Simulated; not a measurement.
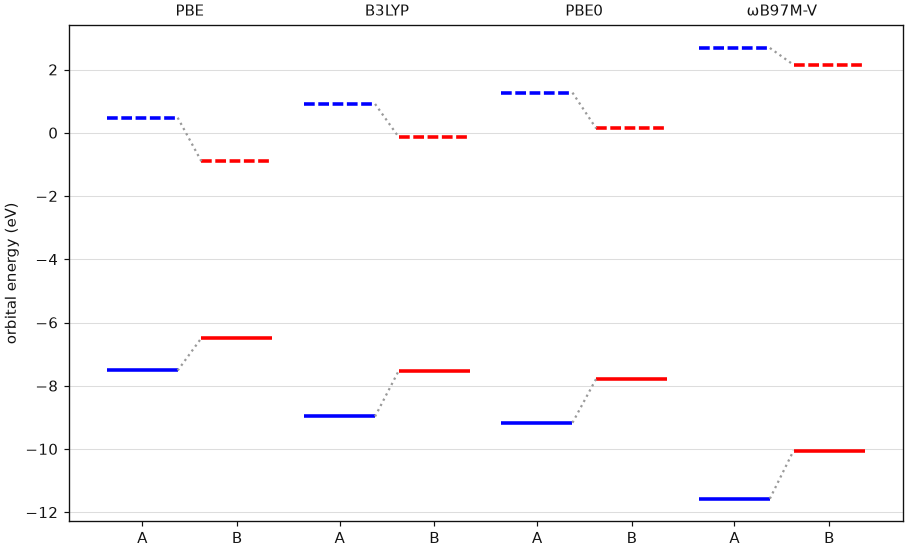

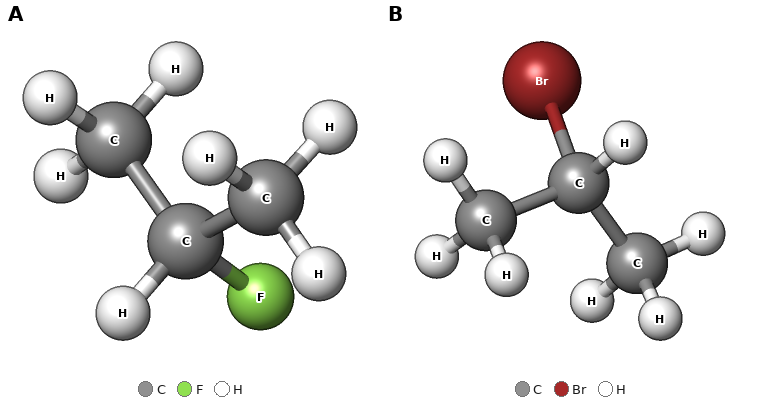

One change: A, C₃H₇F (SMILES CC(C)F), becomes B, C₃H₇Br (SMILES CC(C)Br). F on C is replaced by Br. HOMO (solid) and LUMO (dashed) computed in def2-TZVPP at PBE0-D4/def2-TZVP geometries, both minima by their frequencies, gas phase. Empty levels above zero depend strongly on the basis.

Q: What does the change do to HOMO and LUMO?

A: PBE: the HOMO rises by 1.03 eV, the LUMO falls by 1.38 eV, and the separation goes from 7.99 to 5.59 eV. B3LYP: the HOMO rises by 1.45 eV, the LUMO falls by 1.05 eV, and the separation goes from 9.88 to 7.39 eV. PBE0: the HOMO rises by 1.39 eV, the LUMO falls by 1.13 eV, and the separation goes from 10.44 to 7.92 eV. ωB97M-V: the HOMO rises by 1.52 eV, the LUMO falls by 0.53 eV, and the separation goes from 14.25 to 12.20 eV.

Q: Do the functionals agree on the effect?

A: They agree on the direction for both levels; the HOMO shift lies between 1.03 and 1.52 eV and the LUMO shift between −1.38 and −0.53 eV, while the separations themselves differ by up to 6.6 eV between functionals.
